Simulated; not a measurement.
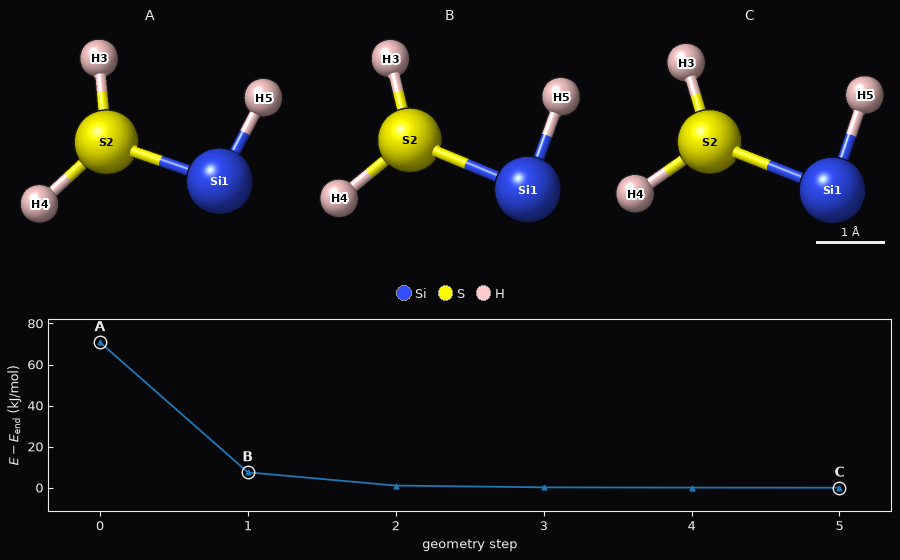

Frames of a relaxation of SiH3S (charge +1), marked on the history of the run. A ball-and-stick model, seen from a free direction.

Method: RKS PBE-D4/def2-SVP.

The input:
```yaml
crystal:
  periodic: [false, false, false]
  atoms:
    - {symbol: Si, position_ang: [0.612208, 1.247047, -0.576677]}
    - {symbol: S, position_ang: [-0.378265, -0.457961, -0.107981]}
    - {symbol: H, position_ang: [-0.217626, -1.049870, 1.105871]}
    - {symbol: H, position_ang: [-1.200073, -0.966540, -1.064840]}
    - {symbol: H, position_ang: [1.268059, 1.320684, 0.680637]}
basis:
  gaussian: {orbitals: def2-SVP}
total_charge: 1
hamiltonian: {xc: pbe, dispersion: d4}
relax: {f_tol: 0.03, max_steps: 250}
```

Launched with:
```bash
dft run in.yaml --threads 2 --pin off --events-out ev --progress --plain --max-ram 4352MiB
```

What happens along the run?

The energy falls by 70.8 kJ/mol in 5 geometry steps. Largest force component: 3.3 eV/Å at the start, 0.011 eV/Å at the end. The atom that moves furthest after the best rigid fit is Si1 (0.27 Å). By element the largest moves are Si 0.27 Å, H 0.21 Å, S 0.05 Å. Near-neighbour distances that change, for instance: Si1–S2 2.027 → 2.244 Å, Si1–H5 1.420 → 1.539 Å, S2–H3 1.360 → 1.372 Å. Among the angles between lasting bonds that change: H3–S2–H4 122.5° → 102.7°, Si1–S2–H3 121.0° → 134.1°, S2–Si1–H5 93.7° → 81.6°. From step 0 to 1: Si1 moves most (0.20 Å), energy −63.4 kJ/mol. From step 1 to 5: H4 moves most (0.11 Å), energy −7.48 kJ/mol.

Cost: the run behind this (5 atoms in its input) took 3 s of wall time on 2 threads of Arm Neoverse V2. The host was shared, and the program was a development build.
